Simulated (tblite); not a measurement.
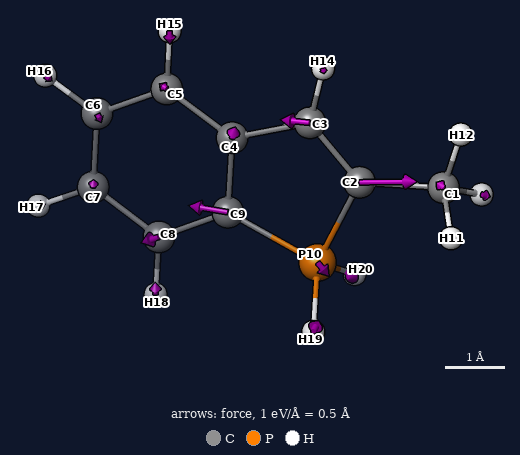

Starting geometry of C9H10P (charge +1) with the computed forces as purple arrows. A ball-and-stick model, seen at a tilt.

These are results of tblite 0.8.0, GFN2-xTB geometry optimisation, gas phase, not measurements. 

**Is this structure relaxed? If not, where do the atoms go?**

It isn't relaxed: the largest force vector, on a C atom, is 2.18 eV/Å. The final displacements follow the starting forces only in part (cosine between the two patterns 0.41). The energy falls by 21.6 kJ/mol in 34 geometry steps. The largest moves after the best rigid fit, 0.11 Å, are those of H atoms. By element the largest moves are H 0.11 Å, C 0.08 Å, P 0.01 Å. Near-neighbour distances that change, for instance: C–P 1.747 → 1.789 Å, H–P 1.410 → 1.378 Å, C–P 1.773 → 1.804 Å, C–C 1.332 → 1.349 Å. Among the angles between lasting bonds that change: H–P–H 113.1° → 105.1°, C–C–P 114.2° → 107.9°, C–C–C 111.8° → 116.7°.

The GFN2-xTB geometry optimisation behind this (20 atoms in its input) needed 0.26 s on one thread of Arm Neoverse V2, with a peak memory of 0.18 GiB. The host was shared with other jobs.
